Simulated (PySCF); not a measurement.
# C₈H₁₈N₂Si (Si(vinyl)2(NHEt)2): what the fields show

The calculation's input:

```
{"job": {"kind": "nmr", "xc": "PBE0", "basis": "pcSseg-1"}, "charge": 0, "multiplicity": 1}
Si     0.055951     0.002688     0.035949
C      0.099287    -0.063383     1.913955
C     -0.919427     0.321280     2.693236
H      0.988297    -0.481728     2.407309
H     -1.833136     0.744843     2.259181
H     -0.894945     0.233695     3.785844
C      1.837522     0.076165    -0.556444
C      2.233659    -0.336969    -1.766920
H      2.596668     0.519938     0.103703
H      1.522600    -0.786433    -2.470412
H      3.269981    -0.247412    -2.112693
N     -0.968332     1.334170    -0.409164
C     -0.839352     2.695143     0.067831
C      0.171018     3.539427    -0.697660
H     -1.286609     1.291193    -1.373955
H     -1.827190     3.191578     0.039367
H     -0.556969     2.661065     1.132518
H      1.177064     3.094917    -0.642121
H      0.222843     4.564750    -0.297555
H     -0.098702     3.609337    -1.764238
N     -0.696728    -1.339142    -0.771710
C     -0.204991    -2.700295    -0.791526
C     -0.618641    -3.539098     0.410185
H     -1.712615    -1.294493    -0.760486
H     -0.539353    -3.201367    -1.719314
H      0.894904    -2.667271    -0.855102
H     -0.245010    -3.096771     1.346893
H     -0.230925    -4.567590     0.333785
H     -1.716400    -3.600416     0.490075
```

Launched as:

```sh
OMP_NUM_THREADS=2 python probes_run.py task.json out
```

Geometry: PBE0-D3(BJ)/def2-SVP.

All numbers below come from PySCF, PBE0/pcSseg-1, SCF density, gas phase, non-relativistic.

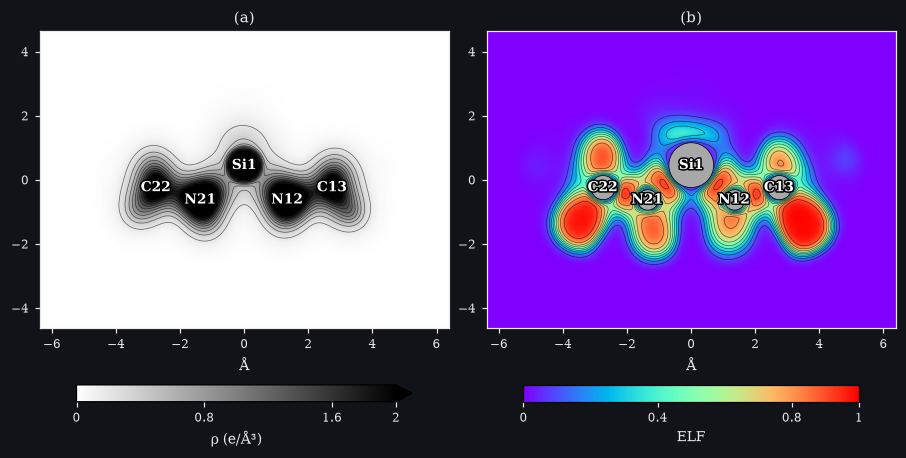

Figure 1. (a) total electron density; (b) ELF on the plane of atoms Si1, N21 and C22. Grey discs cover the atomic cores in the ELF map.

### What does the map show?

- The section cuts through Si, N and C sites.
- C–N (1.45 Å): ρ is about 1.9 e/Å³ halfway; the ELF peaks at about 0.95 between the atoms; a covalent bond.
- Si–N (1.74 Å): ρ is about 1.1 e/Å³ halfway; the ELF peaks at about 0.90 between the atoms (a polar covalent bond).

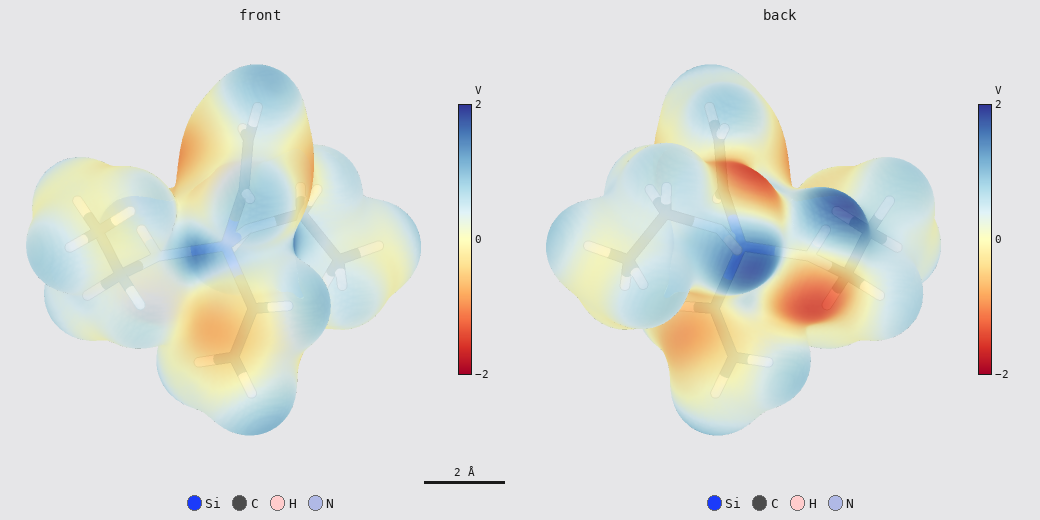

Figure 2. The molecular electrostatic potential painted on the density surface at 0.004 e/bohr³, seen from the front and from behind; red is negative and blue positive.

### Which sites attract a positive test charge, and which a negative one?

A positive charge is drawn to the negative regions and a negative charge to the positive ones. The most negative region (about −1.4 V) lies over N12 and N21, the most positive (about +1.7 V) over H15 and H24.

### How polar is the molecule by this calculation?

Its dipole moment is 0.37 D.

The PBE0/pcSseg-1 NMR shielding run behind this (29 atoms in its input) took 63 s (wall time) on 2 threads of Intel Xeon at 2.6 GHz, with a peak memory of 2.3 GiB. The host was shared, so the time is rough.
